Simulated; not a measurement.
**Run report: Cu, geometry relaxation**

Cu (P6/mmm, 1 atom in the cell), computed with DFT, PBE, PAW with the program's default frozen-core files, scalar-relativistic, no spin polarisation.

Its volume is 0.84 times that of the source entry. It belongs to a series of runs on one base structure; here: shape and atoms relaxed at 0.84 of the volume.

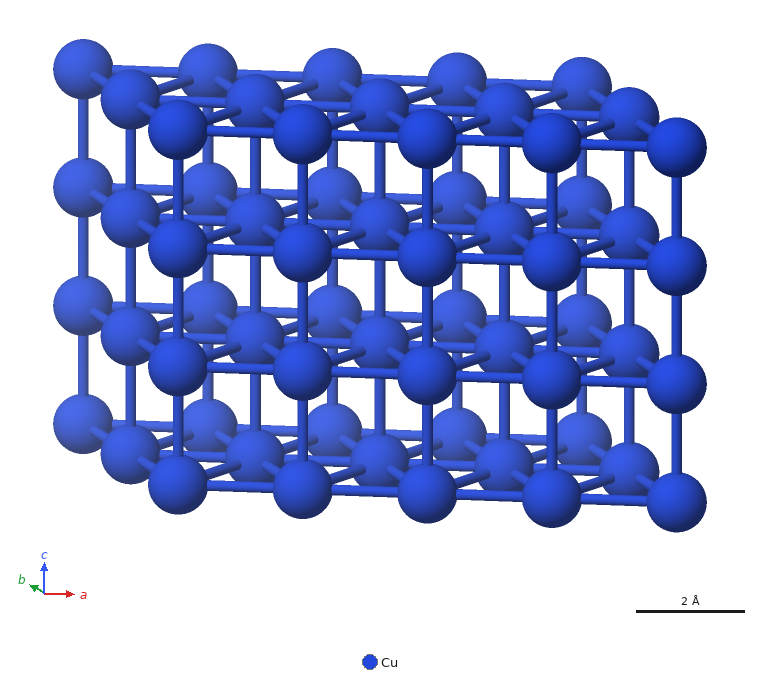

**Figure 1.** The starting structure (ball-and-stick view of the cell of the calculation, repeated 4 × 2 × 3, seen slightly off an axis).

The input
```yaml
crystal:
  lattice:
    - [2.349229108, 0.0, 0.0]
    - [-1.174614554, 2.0344920868, 0.0]
    - [0.0, 0.0, 2.2866841839]
  atoms:
    - { symbol: Cu, position: [0.0, 0.0, 0.0] }
kpoints:
  mp_grid: { grid: [17, 17, 16] }
scf:
  occupations: { method: fermi_dirac, width: 0.05 }
hamiltonian:
  xc: pbe
  pseudopotentials: { kind: paw }
output:
  forces: true
  stress: true
  write_density: true
  write_potential: true
  elf: true
  volumetric_format: npy
relax:
  f_tol: 0.005
  max_steps: 30
  cell: { stress_tol: 0.08, fix: [volume] }
```

Run on 1 thread of Arm Neoverse V1, 24 GiB of memory available, shared host.

Command:
```bash
dft run input.yaml --threads 1 --pin off --max-ram 2048MiB --backend cpu --events-out ev --progress --plain --runs-dir out
```

The program's output
```
Engine: dft, aarch64-unknown-linux-gnu
Pseudopotentials: kind: paw
Pseudopotential: Cu, paw, valence charge 19, recommended cutoff 420 eV (normal), Cu.paw
Functional definition: PBE
  parameter kappa = 0.804
  parameter beta = 0.06672455060314922
  exchange = pbe_x(kappa = kappa, mu = beta*pi^2/3)
  correlation = pbe_c(beta = beta)
Crystal: 1 atoms, lattice volume = 10.929 Å³
Basis set: ecut = 420 eV, 211 PW (Γ), exchange–correlation on 32×32×32 points (8 copies of the dense FFT grid, shifted against one another)
Bands: 14, of which v1, the nominal top of the filled ones, is band 10 counted from 1 (9 counted from 0)
Symmetry: 24 space group operations
Space group: P6/mmm (ITA 191), of the structure as read, at distance tolerance 2.2e-5 Å
k-points: 297 of 4624
Non-local potential: Cu, projectors of the file, l = 0: 3, l = 1: 2, l = 2: 3, l = 3: 1
PAW form: soft (Blöchl's): semilocal exchange-correlation on the pseudo side does not see the compensation charge
PAW one-centre angular grid: Cu, 590 points (default); XC on 64 Gauss nodes
Initial density: superposition of atomic densities (neutral atoms: chi_scale 0, normalization atom), corrected by the library's trained network
Initial wavefunctions: pseudopotential atomic-orbital guess
Functional: x = pbe(κ = 0.804, μ = 0.2195149727645171), c = pbe(β = 0.06672455060314922)
SCF iter   1: F=—  HF=-6624.737161 eV  |F-HF|=—  |Δ(HF+E_count)|=         —  Δρ=3.54e-3  dr2=8.02e-4  ethr=1.77e-3  ⟨swp⟩=5.2  Hψ=21153  notcnv=0
preconditioner: auto → none  [metal: Δε(μ)=0.028 eV  Ē_g=18.484 eV  σ=0.050 eV  W_gap=0.14  n_scr=2 (ndim 8)  ℏωp=37.3 eV  f_vac=0.000  D(μ)=0.19/eV (n_scr^D=0)  sad-step TF]
SCF iter   2: F=—  HF=-6624.737178 eV  |F-HF|=—  |Δ(HF+E_count)|=   1.71e-5  Δρ=1.53e-3  dr2=9.73e-5  ethr=4.22e-6  ⟨swp⟩=2.1  Hψ=8548  notcnv=0
SCF iter   3: F=—  HF=-6624.737137 eV  |F-HF|=—  |Δ(HF+E_count)|=   4.08e-5  Δρ=9.43e-4  dr2=6.49e-5  ethr=5.12e-7  ⟨swp⟩=2.0  Hψ=6711  notcnv=0
SCF iter   4: F=—  HF=-6624.737121 eV  |F-HF|=—  |Δ(HF+E_count)|=   1.65e-5  Δρ=3.12e-4  dr2=4.24e-6  ethr=3.42e-7  ⟨swp⟩=2.4  Hψ=5323  notcnv=0
SCF iter   5: F=—  HF=-6624.737121 eV  |F-HF|=—  |Δ(HF+E_count)|=   6.77e-7  Δρ=5.38e-5  dr2=1.20e-7  ethr=2.23e-8  ⟨swp⟩=2.0  Hψ=5611  notcnv=0
SCF iter   6: F=-6624.737122 eV  HF=-6624.737122 eV  |F-HF|=6.31e-9  |Δ(HF+E_count)|=   9.85e-8  Δρ=9.87e-6  dr2=6.36e-9  ethr=5.26e-10  ⟨swp⟩=6.9  Hψ=20948  notcnv=0
SCF 1 converged in 6 iterations: F = -6624.737122 eV  dr2 = 6.36e-9
  greatest PAW one-centre occupation: 1.000 electrons in one spin orbital (limit 2), on the Cu atom at site 0 (counted from 0), in its partial waves of l = 0
relax step   1: F+E_penalty+E_count = -6624.73712156 eV  Δ(F+E_penalty+E_count) = +0.000e0 eV  max|allowed force component| = 0.000e0 eV/Å  Δτ_max = 0.0000 Å  P = +31.811 GPa  Ω = 10.929 Å³  fix = [volume]  reactions: volume +31.811 GPa  (6 SCF iters, dr2 threshold 1.00e-7 eV, accepted)
Initial density: handed on by an earlier stage of this run
Initial wavefunctions: those handed on with the density
iter 1 solved again at ethr=2.96e-8 eV; its pass at ethr=3.10e-3 eV (dr2=5.63e-6 eV) is discarded
SCF iter   1: F=—  HF=-6624.737733 eV  |F-HF|=—  |Δ(HF+E_count)|=         —  Δρ=3.44e-4  dr2=6.36e-6  ethr=2.96e-8  ⟨swp⟩=3.3  Hψ=29453  notcnv=0
preconditioner: auto → none  [metal: Δε(μ)=0.011 eV  Ē_g=18.465 eV  σ=0.050 eV  W_gap=0.06  n_scr=2 (ndim 8)  ℏωp=37.3 eV  f_vac=0.000  D(μ)=0.19/eV (n_scr^D=0)]
SCF iter   2: F=—  HF=-6624.737726 eV  |F-HF|=—  |Δ(HF+E_count)|=   6.67e-6  Δρ=1.75e-4  dr2=1.75e-6  ethr=2.96e-8  ⟨swp⟩=2.4  Hψ=5955  notcnv=0
SCF iter   3: F=—  HF=-6624.737727 eV  |F-HF|=—  |Δ(HF+E_count)|=   1.04e-7  Δρ=2.26e-4  dr2=2.83e-6  ethr=9.20e-9  ⟨swp⟩=2.0  Hψ=6394  notcnv=0
SCF iter   4: F=-6624.737726 eV  HF=-6624.737726 eV  |F-HF|=6.64e-11  |Δ(HF+E_count)|=   7.14e-7  Δρ=9.78e-6  dr2=3.25e-9  ethr=5.26e-10  ⟨swp⟩=6.1  Hψ=24199  notcnv=0
SCF 2 converged in 4 iterations: F = -6624.737726 eV  dr2 = 3.25e-9
relax step   2: F+E_penalty+E_count = -6624.73772584 eV  Δ(F+E_penalty+E_count) = -6.043e-4 eV  max|allowed force component| = 0.000e0 eV/Å  Δτ_max = 0.0000 Å  P = +31.738 GPa  Ω = 10.929 Å³  energy of the carried Pulay correction = -4.369e-6 eV  fix = [volume]  reactions: volume +31.738 GPa  (4 SCF iters, dr2 threshold 1.00e-7 eV, accepted)
iter 1 solved again at ethr=4.26e-8 eV; its pass at ethr=3.10e-3 eV (dr2=8.09e-6 eV) is discarded
SCF iter   1: F=—  HF=-6624.737982 eV  |F-HF|=—  |Δ(HF+E_count)|=         —  Δρ=4.16e-4  dr2=9.01e-6  ethr=4.26e-8  ⟨swp⟩=3.3  Hψ=29605  notcnv=0
preconditioner: auto → none  [metal: Δε(μ)=0.012 eV  Ē_g=18.463 eV  σ=0.050 eV  W_gap=0.06  n_scr=2 (ndim 8)  ℏωp=37.3 eV  f_vac=0.000  D(μ)=0.19/eV (n_scr^D=0)]
SCF iter   2: F=—  HF=-6624.737975 eV  |F-HF|=—  |Δ(HF+E_count)|=   6.71e-6  Δρ=2.30e-4  dr2=3.00e-6  ethr=4.26e-8  ⟨swp⟩=2.2  Hψ=5799  notcnv=0
SCF iter   3: F=—  HF=-6624.737975 eV  |F-HF|=—  |Δ(HF+E_count)|=   1.06e-7  Δρ=2.51e-4  dr2=3.47e-6  ethr=1.58e-8  ⟨swp⟩=2.1  Hψ=6347  notcnv=0
SCF iter   4: F=-6624.737974 eV  HF=-6624.737974 eV  |F-HF|=5.97e-10  |Δ(HF+E_count)|=   8.66e-7  Δρ=1.15e-5  dr2=4.40e-9  ethr=5.26e-10  ⟨swp⟩=6.2  Hψ=24391  notcnv=0
SCF 3 converged in 4 iterations: F = -6624.737974 eV  dr2 = 4.40e-9
relax step   3: F+E_penalty+E_count = -6624.73797432 eV  Δ(F+E_penalty+E_count) = -2.485e-4 eV  max|allowed force component| = 0.000e0 eV/Å  Δτ_max = 0.0000 Å  P = +31.669 GPa  Ω = 10.929 Å³  energy of the carried Pulay correction = -9.586e-6 eV  fix = [volume]  reactions: volume +31.669 GPa  (4 SCF iters, dr2 threshold 1.00e-7 eV, accepted)
Initial wavefunctions: pseudopotential atomic-orbital guess (no wavefunctions were taken with the density)
iter 1 solved again at ethr=1.35e-10 eV; its pass at ethr=3.10e-3 eV (dr2=2.56e-8 eV) is discarded
SCF iter   1: F=—  HF=-6624.737980 eV  |F-HF|=—  |Δ(HF+E_count)|=         —  Δρ=1.99e-5  dr2=9.96e-9  ethr=1.35e-10  ⟨swp⟩=4.3  Hψ=37310  notcnv=0
preconditioner: auto → none  [metal: Δε(μ)=0.011 eV  Ē_g=18.462 eV  σ=0.050 eV  W_gap=0.06  n_scr=2 (ndim 8)  ℏωp=37.3 eV  f_vac=0.000  D(μ)=0.19/eV (n_scr^D=0)]
SCF iter   2: F=—  HF=-6624.737975 eV  |F-HF|=—  |Δ(HF+E_count)|=   5.05e-6  Δρ=8.96e-6  dr2=1.91e-9  ethr=5.24e-11  ⟨swp⟩=2.3  Hψ=5464  notcnv=0
SCF iter   3: F=—  HF=-6624.737975 eV  |F-HF|=—  |Δ(HF+E_count)|=   2.87e-9  Δρ=1.05e-5  dr2=6.17e-9  ethr=1.01e-11  ⟨swp⟩=2.0  Hψ=6987  notcnv=0  recentre
SCF iter   4: F=—  HF=-6624.737975 eV  |F-HF|=—  |Δ(HF+E_count)|=   1.51e-9  Δρ=7.51e-7  dr2=2.68e-11  ethr=1.01e-11  ⟨swp⟩=2.6  Hψ=6653  notcnv=0
SCF iter   5: F=-6624.737975 eV  HF=-6624.737975 eV  |F-HF|=9.09e-13  |Δ(HF+E_count)|=  4.73e-11  Δρ=1.19e-7  dr2=6.91e-13  ethr=1.00e-12  ⟨swp⟩=5.1  Hψ=16471  notcnv=0
SCF 4 converged in 5 iterations: F = -6624.737975 eV  dr2 = 6.91e-13
relax step   4: F+E_penalty+E_count = -6624.73797509 eV  Δ(F+E_penalty+E_count) = -7.667e-7 eV  max|allowed force component| = 0.000e0 eV/Å  Δτ_max = 0.0000 Å  P = +31.671 GPa  Ω = 10.929 Å³  fix = [volume]  reactions: volume +31.671 GPa  stress off target by 2.44e-2 GPa on what of the cell is left free  SCF on the basis re-selected at this cell (its energy is not comparable with the rows above)  (5 SCF iters)
```

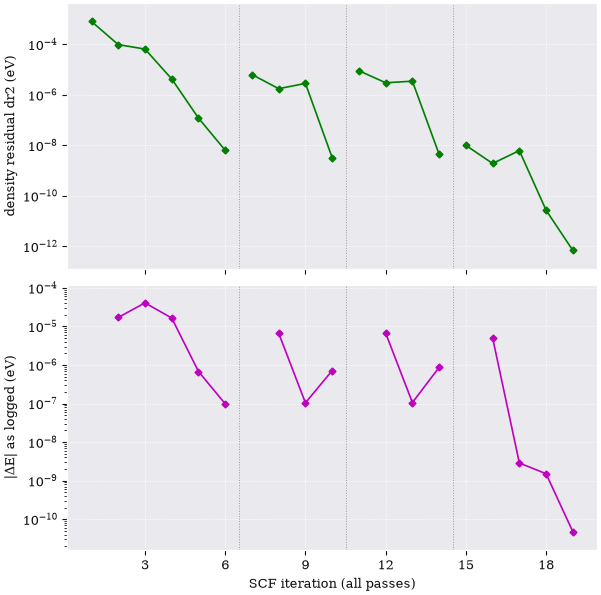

**Figure 2.** Convergence of the self-consistent field: density residual dr2 and size of the energy change against the SCF iteration. The dotted lines part the SCF passes of the relaxation: geometry steps, rejected trials and re-solves on a re-selected basis. The passes take 6, 4, 4 and 5 iterations.

```
basis re-selected at this cell: Δ(F+E_penalty+E_count) = -7.667e-7 eV, ΔP = +0.002 GPa vs the last step (what re-selecting the basis moved, of the pressure what is left beyond the Pulay correction that the steps carried, after the strain that the cell walked since its last selection, with what the two solves' SCF thresholds leave and, on support functions, any second-order correction that the steps lacked; it is no measure of the basis error at this ecutwfc). This SCF's stress stands 2.44e-2 GPa from its target on what of the cell is left free (relax.cell.stress_tol is 8.00e-2 GPa) and its largest allowed force component is 0.00e0 eV/Å (relax.f_tol is 5.00e-3 eV/Å): within both
SCF converged after 5 iterations
Free energy (F): -6624.737975 eV
Harris-Foulkes:  -6624.737975 eV  (|F-HF|=9.09e-13)
Internal energy: -6624.736383 eV  (E = F + TS)
E sigma→0 (E₀):  -6624.737179 eV
Entropy (-TS):   -0.001592 eV (-1.592 meV/atom)
Fermi energy:    18.463748 eV
--- Per-component energies (eV) ---
  E_band       = -331.906701
  E_kinetic    = 302.178642
  E_local      = -3974.133486  (includes V_loc(G=0)·N_el)
  E_nonlocal   = 390.084021
  E_hartree    = 1759.056723
  E_xc         = -90.523086
  E_vxc        = -116.893727  (∫ρ·V_xc dr)
  E_paw        = -1662.613271  (= ΣΔE_a)
  E_vpaw       = -451.255857  (= ΣTr[D̂ρ^β])
  E_aug_tail   = 0.000218  (compensation charges beyond the density's cutoff)
  E_ewald      = -3348.786143
  E_smearing   = -0.001592  (= −TS)
  E_closure    = -0.000000  (closes the sum)
  Σ components = -6624.737975   (vs F -6624.737975, Δ=0.00e0)
--- Forces (eV/Å), atoms counted from 1 ---
  atom   1  Cu     0.00000000     0.00000000     0.00000000
  max |Σ_I F_I| component: 4.11e-32 eV/Å
--- Stress (GPa, compression-positive) ---
       31.658397       0.000000      -0.000000
        0.000000      31.658397      -0.000000
       -0.000000      -0.000000      31.695059
  P = ⅓ Tr σ = 31.6706 GPa (316.706 kbar)
--- Band table (eV; the first three rows and the last of 297) ---
  k-point 0: bands = ["-94.3356", "-51.6135", "-51.6135", "-51.5618", "8.5299", "13.5893", "15.1754", "15.1754", "16.9335", "16.9335", "37.0885", "42.0681", "42.2888", "44.7590"]
  k-point 1: bands = ["-94.3347", "-51.6129", "-51.6129", "-51.5698", "8.6487", "13.6372", "15.1846", "15.1846", "16.8969", "16.8969", "35.5270", "42.3940", "43.7190", "44.9367"]
  k-point 2: bands = ["-94.3321", "-51.6111", "-51.6111", "-51.5927", "8.9995", "13.7776", "15.2110", "15.2110", "16.7935", "16.7935", "32.8462", "42.7086", "45.4629", "45.4629"]
  k-point 296: bands = ["-94.2806", "-51.7505", "-51.7374", "-51.7255", "13.9175", "14.3140", "15.1388", "15.5809", "17.3680", "27.0420", "27.7416", "29.5537", "31.5398", "32.5523"]
--- Relaxed structure (3 steps of the walk, 3 accepted, 1 SCFs on fresh bases) ---
  F+E_penalty+E_count = -6624.73797509 eV   max|allowed force component| = 0.000e0 eV/Å   (the final SCF, on the basis selected at the relaxed cell)
  cell:  # Å, volume = 10.9292 Å³
    - [2.3556972621593104, 0.0, -1.0193891524758221e-33]
    - [-1.1778486310796552, 2.0400936726554137, 4.394088946737854e-33]
    - [-9.922493486435105e-34, 4.365897134031446e-33, 2.274144100395358]
  atoms:
    - { symbol: Cu, position: [0.0, 0.0, 0.0] }
```

File rho_z.tsv
```
# z_ang	rho[e/angstrom^3]
# format = dft-planar-average/11
# lattice	2.355697262	0.000000000	-0.000000000
# lattice	-1.177848631	2.040093673	0.000000000
# lattice	-0.000000000	0.000000000	2.274144100
# sites	1
# site	29	0.000000000	0.000000000	0.000000000
0.000000	5.534921e0
0.142134	4.701167e0
0.284268	2.986248e0
0.426402	1.574089e0
0.568536	7.962636e-1
0.710670	4.406541e-1
0.852804	2.922605e-1
0.994938	2.379511e-1
1.137072	2.232567e-1
1.279206	2.379511e-1
1.421340	2.922605e-1
1.563474	4.406541e-1
1.705608	7.962636e-1
1.847742	1.574089e0
1.989876	2.986248e0
2.132010	4.701167e0
```

Trajectory as extended XYZ (Å, eV, eV/Å), 4 frames, from step=1 to step=4
```
1
Lattice="2.3492 0.0000 0.0000 -1.1746 2.0345 0.0000 0.0000 0.0000 2.2867" Properties=species:S:1:pos:R:3:forces:R:3 step=1 energy=-6624.73712 pressure_GPa=31.81
Cu    0.0000    0.0000    0.0000    0.0000   0.0000   0.0000
1
Lattice="2.3522 0.0000 0.0000 -1.1761 2.0370 0.0000 0.0000 0.0000 2.2810" Properties=species:S:1:pos:R:3:forces:R:3 step=2 energy=-6624.73773 pressure_GPa=31.74
Cu    0.0000    0.0000    0.0000    0.0000   0.0000   0.0000
1
Lattice="2.3557 0.0000 0.0000 -1.1778 2.0401 0.0000 0.0000 0.0000 2.2741" Properties=species:S:1:pos:R:3:forces:R:3 step=3 energy=-6624.73797 pressure_GPa=31.67
Cu    0.0000    0.0000    0.0000    0.0000   0.0000   0.0000
1
Lattice="2.3557 0.0000 0.0000 -1.1778 2.0401 0.0000 0.0000 0.0000 2.2741" Properties=species:S:1:pos:R:3:forces:R:3 step=4 energy=-6624.73798 pressure_GPa=31.67
Cu    0.0000    0.0000    0.0000    0.0000   0.0000   0.0000
```

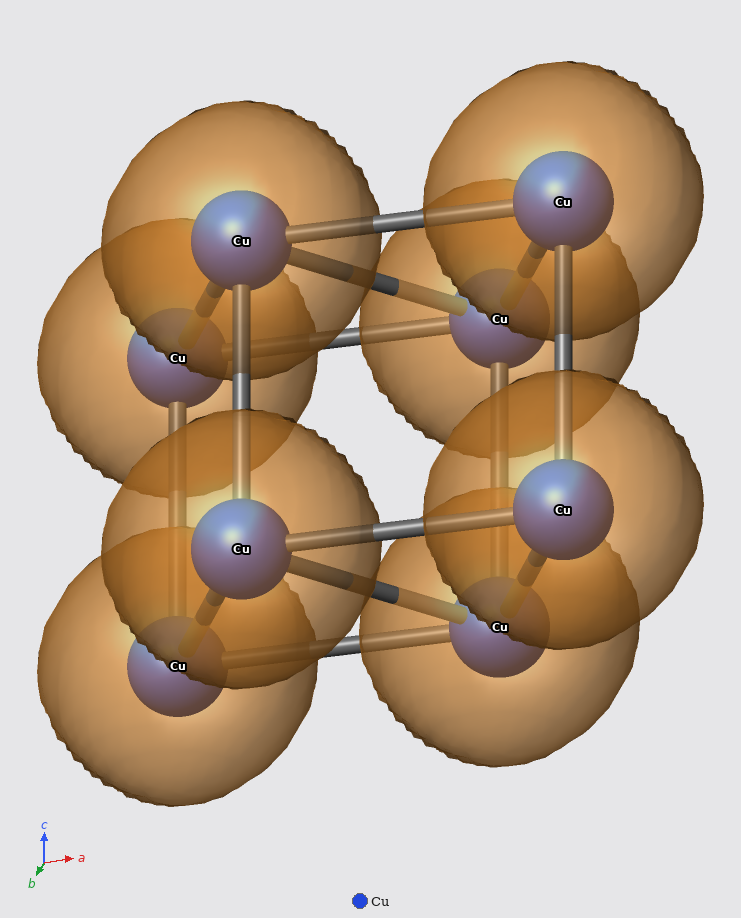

**Figure 3.** Isosurface of the valence pseudo-density at 0.5 e/Å³ (orange), seen at an oblique angle. Sticks mark near contacts. The outline is the cell set on symmetry axes. At this value the density breaks into separate islands; it holds about 90 % of the electrons treated as valence (semicore included). It is pinched off along the Cu–Cu (2.27 Å) and Cu–Cu (2.36 Å) contacts. On the grid the lowest density along these lines, outside the cores, is 0.39 e/Å³ (Cu–Cu, 2.27 Å) and 0.35 e/Å³ (Cu–Cu, 2.36 Å). The fields are those of the smooth PAW valence density.

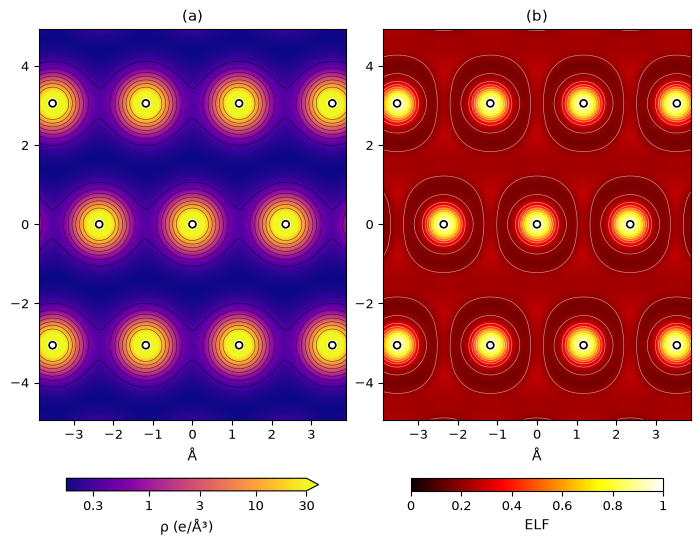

**Figure 4.** (a) valence electron density; (b) electron localisation function on the (101) plane of the conventional cell. Circles mark the nuclei in the plane (Cu). The plane passes through Cu nuclei. Cu–Cu (2.36 Å): ρ is about 0.35 e/Å³ halfway; the ELF is about 0.20 at the midpoint (no shared electron pair). Away from the nuclei the density in this plane falls to 0.17 e/Å³ at its lowest. The strong features right at Cu lie inside the PAW spheres (semicore, d or f shells) and say nothing about bonding.

Key numbers

```csv
quantity,value
outcome,converged
space group (tolerance 0.01 Å),P6/mmm (191)
electrons treated,19
free energy,−6624.7380 eV
Fermi energy,18.464 eV
pressure,31.67 GPa
final volume,10.93 Å³
largest force (length of the vector) at the end,under 0.001 eV/Å
final cell,"a = 2.356 Å, b = 2.356 Å, c = 2.274 Å, α = 90.00°, β = 90.00°, γ = 120.00°"
wall time,11 s
peak memory,0.34 GiB
```

Notes

The cell is under a pressure of 32 GPa at this level, so it is not at its equilibrium volume.
